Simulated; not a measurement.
# States layer by layer in Ta₂CF₂ MXene under 2H-WSSe

The density of states of Ta₂CF₂ MXene under 2H-WSSe, projected onto the atoms of each layer (PBE-D3(BJ), 24 × 24 k-points in the plane). Symbols along the top name the layers, the dashed line is the Fermi level. The brightest or darkest 1 % of values share one colour.

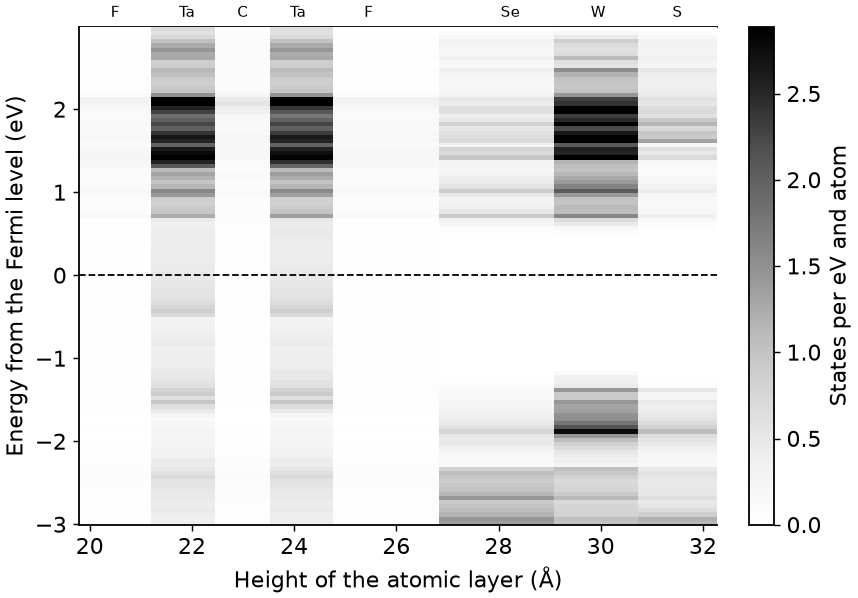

Within 1 eV of the Fermi level the Ta layers at 21.9 and 24.1 Å have the most states, 0.56 per eV and atom, and several layers, among them the S one at 31.5 Å, the fewest, 0.04. Spin–orbit coupling is left out. Both sheets share one cell in the plane, so at least one of them is strained.

Values given without a source come from calculations.

Cost of the run (SCF, bands and DOS, PBE-D3(BJ), Ta2WCSeSF2, 8 atoms, k-mesh 24×24×1, cutoff 420 eV): 60 s of wall time on 4 threads of AMD EPYC 9R14 (Zen 4), shared host.
